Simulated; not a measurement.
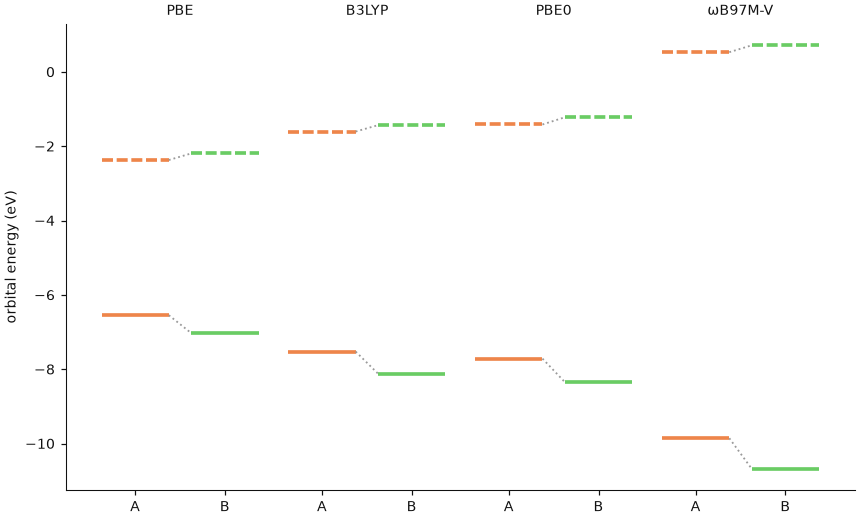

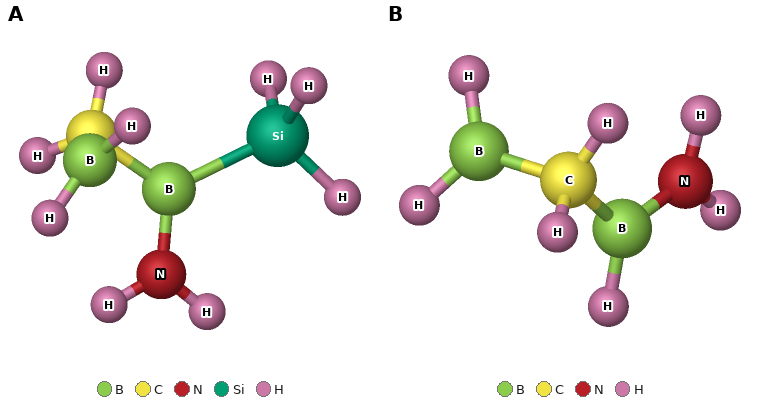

One change: A, CH₉B₂NSi (SMILES BCB(N)[SiH3]), becomes B, CH₇B₂N (SMILES BCBN). SiH₃ on B is replaced by H. HOMO (solid) and LUMO (dashed) computed in def2-TZVPP at PBE0-D4/def2-TZVP geometries, both minima by their frequencies, gas phase. Empty levels above zero depend strongly on the basis.

What does the change do to HOMO and LUMO?

PBE: the HOMO falls by 0.48 eV, the LUMO rises by 0.18 eV, and the separation goes from 4.18 to 4.84 eV. B3LYP: the HOMO falls by 0.60 eV, the LUMO rises by 0.17 eV, and the separation goes from 5.92 to 6.69 eV. PBE0: the HOMO falls by 0.63 eV, the LUMO rises by 0.20 eV, and the separation goes from 6.30 to 7.13 eV. ωB97M-V: the HOMO falls by 0.82 eV, the LUMO rises by 0.19 eV, and the separation goes from 10.39 to 11.39 eV.

Do the functionals agree on the effect?

They agree on the direction for both levels; the HOMO shift lies between −0.82 and −0.48 eV and the LUMO shift between 0.17 and 0.20 eV, while the separations themselves differ by up to 6.6 eV between functionals.

Note: one conformer of each flexible molecule.
